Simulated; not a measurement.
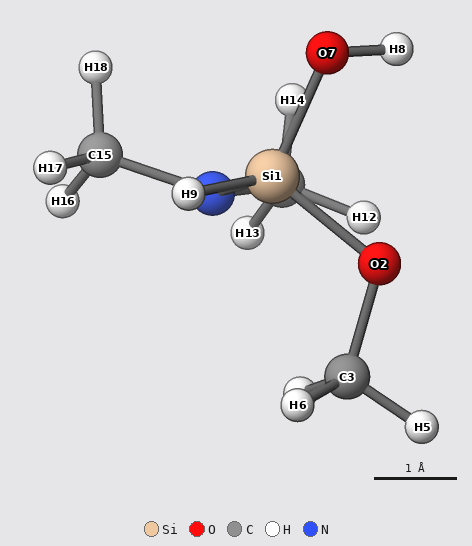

**Figure 1.** The input geometry (ball-and-stick view, seen at a tilt; atoms are numbered from 1 in the order of the input).

Run report: C3H11NO2Si, molecular dynamics (part 1 of 2)

C3H11NO2Si, computed with RKS BHLYP-D4/STO-3G.

It belongs to a series of runs on one base structure; here: dynamics from the start. Figures and captions count atoms from 1; the log counts them from 0 in places.

What the program printed
```
Engine: dft, x86_64-unknown-linux-gnu
Functional definition: BHLYP
  parameter a = 0.5
  exchange = (1 - a)*b88_x + a*exact_x
  correlation = lyp_c
746 factors; integrals over basis functions are off by at most 1.6e-5 eV
mean field evaluation 1: about -16539.3124 eV, gradient 3.2e1 eV
mean field evaluation 2: about -16541.4105 eV, gradient 2.1e1 eV
mean field evaluation 4: about -16542.6223 eV, gradient 8.5e-1 eV
mean field evaluation 8: about -16542.6893 eV, gradient 1.9e-2 eV
mean field -16542.68928149 eV, -607.9326180572 hartree, gradient 3.2e-5 eV, S^2 0.000000; 0 other end points of the search recorded, 0 dependent functions left out
the calculation of the forces begins
reference -16542.68944299 eV, -607.9326239922 hartree; 33, 33 occupied and 17, 17 virtual orbitals, 746 factors
md step     0: t =     0.00 fs  T =   377.8 K  F+E_penalty+E_count = -16543.17522797 eV  E_kin = 0.878968 eV  (22 SCF iters)
these checks for a lower state are left out or cut short: starts, cluster_reference, orbital_swaps, neighbouring_geometries, increment
746 factors; integrals over basis functions are off by at most 1.6e-5 eV
mean field evaluation 16: about -16542.5961 eV, gradient 3.3e-3 eV
mean field -16542.65901513 eV, -607.9315057890 hartree, gradient 2.4e-5 eV, S^2 0.000000; 0 other end points of the search recorded, 0 dependent functions left out
the calculation of the forces begins
reference -16542.65917689 eV, -607.9315117336 hartree; 33, 33 occupied and 17, 17 virtual orbitals, 746 factors
md step     1: t =     0.50 fs  T =   369.1 K  F+E_penalty+E_count = -16543.14491074 eV  E_kin = 0.858674 eV  (26 SCF iters, 3 dispersion substeps)
[... from here on the SCF iterations and repeated set-up lines of each step are left out, up to the last step ...]
md step     2: t =     1.00 fs  T =   336.6 K  F+E_penalty+E_count = -16543.06442070 eV  E_kin = 0.783105 eV  (26 SCF iters, 3 dispersion substeps)
md step     3: t =     1.50 fs  T =   289.5 K  F+E_penalty+E_count = -16542.95855008 eV  E_kin = 0.673575 eV  (26 SCF iters, 3 dispersion substeps)
md step     4: t =     2.00 fs  T =   248.1 K  F+E_penalty+E_count = -16542.85764781 eV  E_kin = 0.577182 eV  (26 SCF iters, 3 dispersion substeps)
md step     5: t =     2.50 fs  T =   212.2 K  F+E_penalty+E_count = -16542.78657091 eV  E_kin = 0.493807 eV  (26 SCF iters, 3 dispersion substeps)
md step     6: t =     3.00 fs  T =   198.8 K  F+E_penalty+E_count = -16542.75510119 eV  E_kin = 0.462490 eV  (26 SCF iters, 3 dispersion substeps)
md step     7: t =     3.50 fs  T =   203.0 K  F+E_penalty+E_count = -16542.76062484 eV  E_kin = 0.472221 eV  (26 SCF iters, 3 dispersion substeps)
md step     8: t =     4.00 fs  T =   214.5 K  F+E_penalty+E_count = -16542.78867029 eV  E_kin = 0.499055 eV  (26 SCF iters, 3 dispersion substeps)
md step     9: t =     4.50 fs  T =   226.9 K  F+E_penalty+E_count = -16542.81670657 eV  E_kin = 0.527952 eV  (26 SCF iters, 3 dispersion substeps)
md step    10: t =     5.00 fs  T =   231.0 K  F+E_penalty+E_count = -16542.82301818 eV  E_kin = 0.537387 eV  (26 SCF iters, 3 dispersion substeps)
md step    11: t =     5.50 fs  T =   220.6 K  F+E_penalty+E_count = -16542.79609729 eV  E_kin = 0.513345 eV  (26 SCF iters, 3 dispersion substeps)
md step    12: t =     6.00 fs  T =   200.0 K  F+E_penalty+E_count = -16542.73943907 eV  E_kin = 0.465314 eV  (26 SCF iters, 3 dispersion substeps)
md step    13: t =     6.50 fs  T =   170.2 K  F+E_penalty+E_count = -16542.67495097 eV  E_kin = 0.395955 eV  (26 SCF iters, 3 dispersion substeps)
md step    14: t =     7.00 fs  T =   152.8 K  F+E_penalty+E_count = -16542.63335722 eV  E_kin = 0.355447 eV  (26 SCF iters, 3 dispersion substeps)
md step    15: t =     7.50 fs  T =   150.6 K  F+E_penalty+E_count = -16542.63750746 eV  E_kin = 0.350341 eV  (20 SCF iters, 3 dispersion substeps)
md step    16: t =     8.00 fs  T =   173.9 K  F+E_penalty+E_count = -16542.69247299 eV  E_kin = 0.404565 eV  (20 SCF iters, 3 dispersion substeps)
md step    17: t =     8.50 fs  T =   208.3 K  F+E_penalty+E_count = -16542.78039512 eV  E_kin = 0.484735 eV  (23 SCF iters, 3 dispersion substeps)
md step    18: t =     9.00 fs  T =   242.4 K  F+E_penalty+E_count = -16542.86761399 eV  E_kin = 0.564051 eV  (26 SCF iters, 3 dispersion substeps)
md step    19: t =     9.50 fs  T =   264.8 K  F+E_penalty+E_count = -16542.92243684 eV  E_kin = 0.616000 eV  (26 SCF iters, 3 dispersion substeps)
md step    20: t =    10.00 fs  T =   268.2 K  F+E_penalty+E_count = -16542.92903925 eV  E_kin = 0.623988 eV  (26 SCF iters, 3 dispersion substeps)
md step    21: t =    10.50 fs  T =   252.6 K  F+E_penalty+E_count = -16542.88962109 eV  E_kin = 0.587720 eV  (26 SCF iters, 3 dispersion substeps)
md step    22: t =    11.00 fs  T =   221.9 K  F+E_penalty+E_count = -16542.82157176 eV  E_kin = 0.516372 eV  (26 SCF iters, 3 dispersion substeps)
md step    23: t =    11.50 fs  T =   195.2 K  F+E_penalty+E_count = -16542.74921588 eV  E_kin = 0.454135 eV  (26 SCF iters, 3 dispersion substeps)
md step    24: t =    12.00 fs  T =   172.1 K  F+E_penalty+E_count = -16542.69276641 eV  E_kin = 0.400345 eV  (26 SCF iters, 3 dispersion substeps)
md step    25: t =    12.50 fs  T =   160.5 K  F+E_penalty+E_count = -16542.66719527 eV  E_kin = 0.373330 eV  (26 SCF iters, 3 dispersion substeps)
md step    26: t =    13.00 fs  T =   166.4 K  F+E_penalty+E_count = -16542.67582480 eV  E_kin = 0.387213 eV  (26 SCF iters, 3 dispersion substeps)
md step    27: t =    13.50 fs  T =   178.8 K  F+E_penalty+E_count = -16542.70753696 eV  E_kin = 0.415932 eV  (26 SCF iters, 3 dispersion substeps)
md step    28: t =    14.00 fs  T =   193.0 K  F+E_penalty+E_count = -16542.74349544 eV  E_kin = 0.449092 eV  (26 SCF iters, 3 dispersion substeps)
md step    29: t =    14.50 fs  T =   204.9 K  F+E_penalty+E_count = -16542.76465887 eV  E_kin = 0.476639 eV  (26 SCF iters, 3 dispersion substeps)
md step    30: t =    15.00 fs  T =   202.4 K  F+E_penalty+E_count = -16542.75788617 eV  E_kin = 0.470942 eV  (26 SCF iters, 3 dispersion substeps)
md step    31: t =    15.50 fs  T =   186.4 K  F+E_penalty+E_count = -16542.72070898 eV  E_kin = 0.433762 eV  (26 SCF iters, 3 dispersion substeps)
md step    32: t =    16.00 fs  T =   159.8 K  F+E_penalty+E_count = -16542.66717646 eV  E_kin = 0.371701 eV  (26 SCF iters, 3 dispersion substeps)
md step    33: t =    16.50 fs  T =   140.8 K  F+E_penalty+E_count = -16542.62267099 eV  E_kin = 0.327640 eV  (26 SCF iters, 3 dispersion substeps)
md step    34: t =    17.00 fs  T =   137.0 K  F+E_penalty+E_count = -16542.60887062 eV  E_kin = 0.318745 eV  (26 SCF iters, 3 dispersion substeps)
md step    35: t =    17.50 fs  T =   150.2 K  F+E_penalty+E_count = -16542.63667077 eV  E_kin = 0.349356 eV  (23 SCF iters, 3 dispersion substeps)
md step    36: t =    18.00 fs  T =   170.6 K  F+E_penalty+E_count = -16542.69503522 eV  E_kin = 0.397009 eV  (26 SCF iters, 3 dispersion substeps)
md step    37: t =    18.50 fs  T =   201.5 K  F+E_penalty+E_count = -16542.75884133 eV  E_kin = 0.468796 eV  (26 SCF iters, 3 dispersion substeps)
md step    38: t =    19.00 fs  T =   219.8 K  F+E_penalty+E_count = -16542.80136247 eV  E_kin = 0.511426 eV  (26 SCF iters, 3 dispersion substeps)
md step    39: t =    19.50 fs  T =   223.0 K  F+E_penalty+E_count = -16542.80412041 eV  E_kin = 0.518812 eV  (26 SCF iters, 3 dispersion substeps)
md step    40: t =    20.00 fs  T =   207.1 K  F+E_penalty+E_count = -16542.76610091 eV  E_kin = 0.481955 eV  (27 SCF iters, 3 dispersion substeps)
md step    41: t =    20.50 fs  T =   182.1 K  F+E_penalty+E_count = -16542.70047592 eV  E_kin = 0.423784 eV  (27 SCF iters, 3 dispersion substeps)
md step    42: t =    21.00 fs  T =   149.2 K  F+E_penalty+E_count = -16542.62895114 eV  E_kin = 0.347217 eV  (27 SCF iters, 3 dispersion substeps)
md step    43: t =    21.50 fs  T =   122.3 K  F+E_penalty+E_count = -16542.57543098 eV  E_kin = 0.284490 eV  (27 SCF iters, 3 dispersion substeps)
md step    44: t =    22.00 fs  T =   114.3 K  F+E_penalty+E_count = -16542.55496278 eV  E_kin = 0.265979 eV  (20 SCF iters, 3 dispersion substeps)
md step    45: t =    22.50 fs  T =   124.0 K  F+E_penalty+E_count = -16542.57117746 eV  E_kin = 0.288576 eV  (20 SCF iters, 3 dispersion substeps)
md step    46: t =    23.00 fs  T =   142.9 K  F+E_penalty+E_count = -16542.61547173 eV  E_kin = 0.332583 eV  (26 SCF iters, 3 dispersion substeps)
md step    47: t =    23.50 fs  T =   166.0 K  F+E_penalty+E_count = -16542.66946770 eV  E_kin = 0.386171 eV  (26 SCF iters, 3 dispersion substeps)
md step    48: t =    24.00 fs  T =   183.5 K  F+E_penalty+E_count = -16542.71465644 eV  E_kin = 0.427016 eV  (26 SCF iters, 3 dispersion substeps)
md step    49: t =    24.50 fs  T =   190.3 K  F+E_penalty+E_count = -16542.73708893 eV  E_kin = 0.442806 eV  (26 SCF iters, 3 dispersion substeps)
md step    50: t =    25.00 fs  T =   188.4 K  F+E_penalty+E_count = -16542.73213496 eV  E_kin = 0.438400 eV  (27 SCF iters, 3 dispersion substeps)
md step    51: t =    25.50 fs  T =   180.3 K  F+E_penalty+E_count = -16542.70743319 eV  E_kin = 0.419510 eV  (26 SCF iters, 3 dispersion substeps)
md step    52: t =    26.00 fs  T =   171.0 K  F+E_penalty+E_count = -16542.67848249 eV  E_kin = 0.397920 eV  (27 SCF iters, 3 dispersion substeps)
md step    53: t =    26.50 fs  T =   166.4 K  F+E_penalty+E_count = -16542.66398477 eV  E_kin = 0.387145 eV  (23 SCF iters, 3 dispersion substeps)
md step    54: t =    27.00 fs  T =   169.2 K  F+E_penalty+E_count = -16542.67693586 eV  E_kin = 0.393644 eV  (26 SCF iters, 3 dispersion substeps)
md step    55: t =    27.50 fs  T =   185.9 K  F+E_penalty+E_count = -16542.71693126 eV  E_kin = 0.432631 eV  (26 SCF iters, 3 dispersion substeps)
md step    56: t =    28.00 fs  T =   206.8 K  F+E_penalty+E_count = -16542.76932653 eV  E_kin = 0.481084 eV  (26 SCF iters, 3 dispersion substeps)
md step    57: t =    28.50 fs  T =   224.4 K  F+E_penalty+E_count = -16542.81270927 eV  E_kin = 0.522139 eV  (26 SCF iters, 3 dispersion substeps)
md step    58: t =    29.00 fs  T =   237.1 K  F+E_penalty+E_count = -16542.82831982 eV  E_kin = 0.551729 eV  (27 SCF iters, 3 dispersion substeps)
md step    59: t =    29.50 fs  T =   227.7 K  F+E_penalty+E_count = -16542.80869953 eV  E_kin = 0.529740 eV  (26 SCF iters, 3 dispersion substeps)
md step    60: t =    30.00 fs  T =   208.3 K  F+E_penalty+E_count = -16542.75874826 eV  E_kin = 0.484722 eV  (26 SCF iters, 3 dispersion substeps)
md step    61: t =    30.50 fs  T =   180.7 K  F+E_penalty+E_count = -16542.69223709 eV  E_kin = 0.420347 eV  (27 SCF iters, 3 dispersion substeps)
md step    62: t =    31.00 fs  T =   151.7 K  F+E_penalty+E_count = -16542.62678042 eV  E_kin = 0.352974 eV  (27 SCF iters, 3 dispersion substeps)
md step    63: t =    31.50 fs  T =   134.0 K  F+E_penalty+E_count = -16542.57829556 eV  E_kin = 0.311856 eV  (26 SCF iters, 3 dispersion substeps)
md step    64: t =    32.00 fs  T =   126.8 K  F+E_penalty+E_count = -16542.55707283 eV  E_kin = 0.294908 eV  (26 SCF iters, 3 dispersion substeps)
md step    65: t =    32.50 fs  T =   128.8 K  F+E_penalty+E_count = -16542.56249370 eV  E_kin = 0.299567 eV  (26 SCF iters, 3 dispersion substeps)
md step    66: t =    33.00 fs  T =   137.5 K  F+E_penalty+E_count = -16542.58638767 eV  E_kin = 0.319950 eV  (26 SCF iters, 3 dispersion substeps)
md step    67: t =    33.50 fs  T =   152.5 K  F+E_penalty+E_count = -16542.61740676 eV  E_kin = 0.354749 eV  (26 SCF iters, 3 dispersion substeps)
md step    68: t =    34.00 fs  T =   163.5 K  F+E_penalty+E_count = -16542.64169737 eV  E_kin = 0.380336 eV  (27 SCF iters, 3 dispersion substeps)
md step    69: t =    34.50 fs  T =   172.6 K  F+E_penalty+E_count = -16542.65338150 eV  E_kin = 0.401520 eV  (26 SCF iters, 3 dispersion substeps)
md step    70: t =    35.00 fs  T =   174.0 K  F+E_penalty+E_count = -16542.65496133 eV  E_kin = 0.404952 eV  (27 SCF iters, 3 dispersion substeps)
md step    71: t =    35.50 fs  T =   174.4 K  F+E_penalty+E_count = -16542.65361508 eV  E_kin = 0.405869 eV  (23 SCF iters, 3 dispersion substeps)
md step    72: t =    36.00 fs  T =   176.8 K  F+E_penalty+E_count = -16542.65987743 eV  E_kin = 0.411242 eV  (27 SCF iters, 3 dispersion substeps)
md step    73: t =    36.50 fs  T =   186.4 K  F+E_penalty+E_count = -16542.68254381 eV  E_kin = 0.433648 eV  (26 SCF iters, 3 dispersion substeps)
md step    74: t =    37.00 fs  T =   205.7 K  F+E_penalty+E_count = -16542.72270010 eV  E_kin = 0.478668 eV  (26 SCF iters, 3 dispersion substeps)
md step    75: t =    37.50 fs  T =   228.5 K  F+E_penalty+E_count = -16542.77226042 eV  E_kin = 0.531741 eV  (26 SCF iters, 3 dispersion substeps)
md step    76: t =    38.00 fs  T =   250.6 K  F+E_penalty+E_count = -16542.81651771 eV  E_kin = 0.582957 eV  (26 SCF iters, 3 dispersion substeps)
md step    77: t =    38.50 fs  T =   261.7 K  F+E_penalty+E_count = -16542.84247843 eV  E_kin = 0.608860 eV  (26 SCF iters, 3 dispersion substeps)
md step    78: t =    39.00 fs  T =   264.2 K  F+E_penalty+E_count = -16542.84515115 eV  E_kin = 0.614693 eV  (27 SCF iters, 3 dispersion substeps)
md step    79: t =    39.50 fs  T =   258.0 K  F+E_penalty+E_count = -16542.82619625 eV  E_kin = 0.600389 eV  (26 SCF iters, 3 dispersion substeps)
md step    80: t =    40.00 fs  T =   249.4 K  F+E_penalty+E_count = -16542.79245311 eV  E_kin = 0.580382 eV  (26 SCF iters, 3 dispersion substeps)
md step    81: t =    40.50 fs  T =   230.2 K  F+E_penalty+E_count = -16542.75369544 eV  E_kin = 0.535599 eV  (26 SCF iters, 3 dispersion substeps)
md step    82: t =    41.00 fs  T =   218.9 K  F+E_penalty+E_count = -16542.71914821 eV  E_kin = 0.509407 eV  (26 SCF iters, 3 dispersion substeps)
md step    83: t =    41.50 fs  T =   210.2 K  F+E_penalty+E_count = -16542.69553937 eV  E_kin = 0.489065 eV  (26 SCF iters, 3 dispersion substeps)
md step    84: t =    42.00 fs  T =   206.0 K  F+E_penalty+E_count = -16542.68639471 eV  E_kin = 0.479254 eV  (26 SCF iters, 3 dispersion substeps)
md step    85: t =    42.50 fs  T =   210.9 K  F+E_penalty+E_count = -16542.69023586 eV  E_kin = 0.490596 eV  (26 SCF iters, 3 dispersion substeps)
md step    86: t =    43.00 fs  T =   214.7 K  F+E_penalty+E_count = -16542.69996302 eV  E_kin = 0.499481 eV  (27 SCF iters, 3 dispersion substeps)
md step    87: t =    43.50 fs  T =   212.9 K  F+E_penalty+E_count = -16542.70741890 eV  E_kin = 0.495410 eV  (26 SCF iters, 3 dispersion substeps)
md step    88: t =    44.00 fs  T =   211.7 K  F+E_penalty+E_count = -16542.70894800 eV  E_kin = 0.492545 eV  (26 SCF iters, 3 dispersion substeps)
md step    89: t =    44.50 fs  T =   207.4 K  F+E_penalty+E_count = -16542.70412370 eV  E_kin = 0.482545 eV  (23 SCF iters, 3 dispersion substeps)
md step    90: t =    45.00 fs  T =   201.2 K  F+E_penalty+E_count = -16542.69577436 eV  E_kin = 0.468189 eV  (27 SCF iters, 3 dispersion substeps)
md step    91: t =    45.50 fs  T =   200.1 K  F+E_penalty+E_count = -16542.68748092 eV  E_kin = 0.465644 eV  (26 SCF iters, 3 dispersion substeps)
md step    92: t =    46.00 fs  T =   196.1 K  F+E_penalty+E_count = -16542.68240457 eV  E_kin = 0.456235 eV  (26 SCF iters, 3 dispersion substeps)
md step    93: t =    46.50 fs  T =   196.8 K  F+E_penalty+E_count = -16542.68407092 eV  E_kin = 0.457889 eV  (26 SCF iters, 3 dispersion substeps)
md step    94: t =    47.00 fs  T =   202.1 K  F+E_penalty+E_count = -16542.69364703 eV  E_kin = 0.470204 eV  (26 SCF iters, 3 dispersion substeps)
md step    95: t =    47.50 fs  T =   211.1 K  F+E_penalty+E_count = -16542.70863021 eV  E_kin = 0.491195 eV  (26 SCF iters, 3 dispersion substeps)
md step    96: t =    48.00 fs  T =   214.5 K  F+E_penalty+E_count = -16542.72477852 eV  E_kin = 0.499150 eV  (26 SCF iters, 3 dispersion substeps)
md step    97: t =    48.50 fs  T =   219.2 K  F+E_penalty+E_count = -16542.73760904 eV  E_kin = 0.510036 eV  (26 SCF iters, 3 dispersion substeps)
md step    98: t =    49.00 fs  T =   219.8 K  F+E_penalty+E_count = -16542.74067354 eV  E_kin = 0.511331 eV  (26 SCF iters, 3 dispersion substeps)
md step    99: t =    49.50 fs  T =   220.7 K  F+E_penalty+E_count = -16542.72984976 eV  E_kin = 0.513555 eV  (27 SCF iters, 3 dispersion substeps)
these checks for a lower state are left out or cut short: starts, cluster_reference, orbital_swaps, neighbouring_geometries, increment
747 factors; integrals over basis functions are off by at most 4.0e-5 eV
mean field -16542.21724488 eV, -607.9152710318 hartree, gradient 2.3e-5 eV, S^2 0.000000; 0 other end points of the search recorded, 0 dependent functions left out
the calculation of the forces begins
reference -16542.21740358 eV, -607.9152768639 hartree; 33, 33 occupied and 17, 17 virtual orbitals, 747 factors
747 factors; integrals over basis functions are off by at most 4.0e-5 eV
mean field evaluation 800: about -16542.2172 eV, gradient 1.3e-4 eV
mean field -16542.21724488 eV, -607.9152710318 hartree, gradient 2.3e-5 eV, S^2 0.000000; 1 other end points of the search recorded, 0 dependent functions left out
the calculation of the forces begins
reference -16542.21740358 eV, -607.9152768639 hartree; 33, 33 occupied and 17, 17 virtual orbitals, 747 factors
md step   100: t =    50.00 fs  T =   212.1 K  F+E_penalty+E_count = -16542.70821354 eV  E_kin = 0.493394 eV  (24 SCF iters, 3 dispersion substeps)
```

Timing: the BHLYP-D4/STO-3G dynamics run behind this (18 atoms in its input) took 10 min of wall time on one thread of AMD EPYC 7R43 (Zen 3), with a peak memory of 0.15 GiB. Launch command: `dft run input.yaml --threads 1 --pin off --max-ram 2048MiB --backend cpu --events-out ev --progress --plain --runs-dir out`. The host was shared with other jobs. The program was a development build.
